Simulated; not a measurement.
# Electron bands of 1T-HfS₂ monolayer in an electric field

1T-HfS₂ monolayer; a = 3.618 Å in the plane. Calculated with the PBE functional (a plane-wave cutoff of 420 eV and 18 × 18 × 1 k-points). The field stands at right angles to the layer. Each panel has its zero at its own valence-band top.

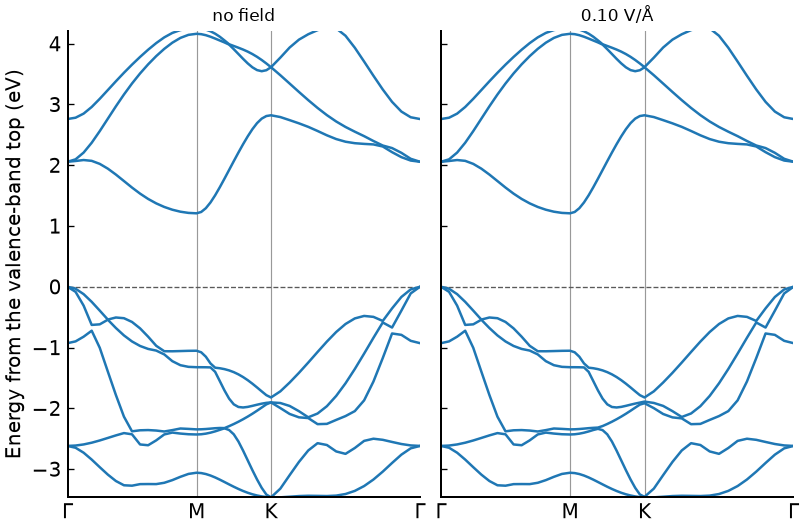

| field | gap on the path (eV) | smallest vertical gap (eV) | valence top | conduction bottom |
| --- | --- | --- | --- | --- |
| no field | 1.21 | 2.06 | Γ | M |
| 0.10 V/Å | 1.21 | 2.06 | Γ | M |

The gap on this path changes by less than 0.01 eV. Gaps from PBE tend to fall short of measured ones, often by a third or more. Spin–orbit coupling is left out.

Run times and hardware (PBE-D3(BJ), HfS2, 3 atoms, k-mesh 18×18×1, cutoff 420 eV), all on 2 threads of Arm Neoverse V1, shared host:

| run | wall time |
| --- | --- |
| SCF, bands and DOS | 19 s |
| SCF and bands | 19 s |
